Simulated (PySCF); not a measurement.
Input file:

```
{"job": {"kind": "epr", "basis": "pcH-1"}, "charge": 0, "multiplicity": 2}
C     -1.272154    -0.384405     0.613484
C     -0.984380     0.689960    -0.387734
S     -2.240967     1.682771    -0.868410
C      0.303014     0.866439    -0.886158
C      1.364191     0.092857    -0.499207
C      2.689159    -0.431611    -0.673675
C      1.927936    -0.822416     0.396618
H     -0.783592    -0.145382     1.558735
H     -0.889078    -1.342590     0.263362
H     -2.341804    -0.468212     0.787928
H      0.475103     1.646047    -1.613983
H      1.753773    -1.384144     1.283013
```

Launched as:

```sh
OMP_NUM_THREADS=1 python probes_run.py task.json out
```

Geometry: GFN2-xTB.

Computed with UKS B3LYP, pcH-1 on C H S, non-relativistic, mean-field spin-orbit, GIAO (PySCF).

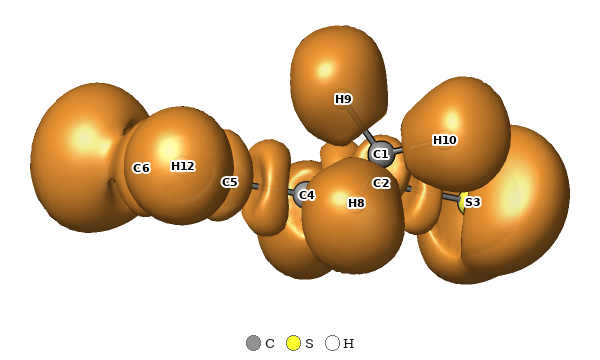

C6H5S (SMILES CC(=S)/C=C1[C]=C/1) (doublet). Isosurface of the electron localisation function at 0.75 (orange), seen from one side. Core shells and regions of very low density are left out.

> What do the ELF domains correspond to?

The ELF exceeds this value in four regions between bonded C–C atoms (shared pairs), one region between bonded C–S atoms (shared pairs), five regions around hydrogen nuclei, one region on C in which the atom's valence shell and bonds are merged and one ring or bowl of non-bonding electrons around S.

Values along some short contacts:
C–C (1.37 Å): the ELF peaks at about 0.95 between the atoms; localised, covalent bonding. C–S (1.67 Å): the ELF peaks at about 0.90 between the atoms; a covalent bond.

Cost: the PySCF run behind this (12 atoms in its input) took 54 s on one thread of Arm Neoverse V1, with a peak memory of 0.83 GiB. The host was shared with other jobs, which can slow a run.
